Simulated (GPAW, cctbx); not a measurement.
# How the cutoff changes the density of HgS

HgS (space group F4̄3m, No. 216); a = 6.012 Å. Three structure factors of the conventional cell, by PBE in GPAW, with cutoffs from 300 eV to 650 eV on a 6 × 6 × 6 mesh. The geometry is the one relaxed with PBE.

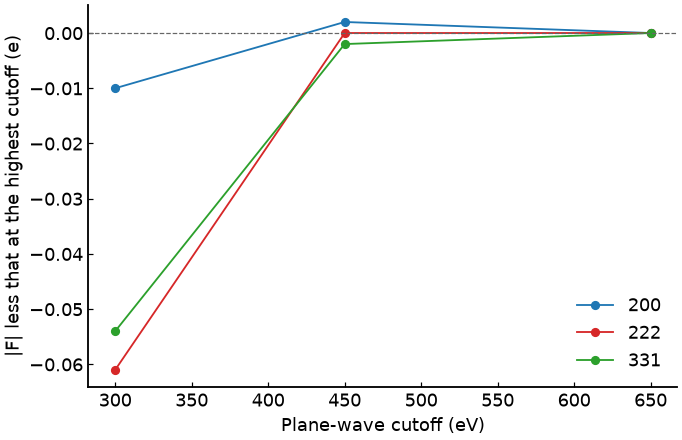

At 300 eV the worst of the three is off by 0.061 e from the last run. From 450 eV on, all three stay within 0.005 e of it. Bonding changes these structure factors by 0.75, 0.48 and 0.38 e.

Unless a measurement is named, the values are calculated.

Measured cost of the runs behind these results (HgS), on shared hosts:

| program | run | level | atoms | k-mesh | cutoff | hardware | runs | wall time |
| --- | --- | --- | --- | --- | --- | --- | --- | --- |
| GPAW | SCF and density | PBE | 2 | 6×6×6 | 450 eV | 4 MPI ranks of Arm Neoverse V1 | 1 | 5.8 s |
| GPAW | SCF and density | PBE | 2 | 6×6×6 | 300 eV | 4 MPI ranks of Arm Neoverse V1 | 1 | 4.6 s |
| cctbx | structure factors | – | – | – | – | 1 thread of Arm Neoverse V1 | 2 | 0.27 to 0.3 s each |
| GPAW | SCF and density | PBE | 2 | 6×6×6 | 650 eV | 4 MPI ranks of Arm Neoverse V1 | 1 | 6.4 s |

Each time is that of one step. Some steps read the files of earlier runs, which need not all be listed here.
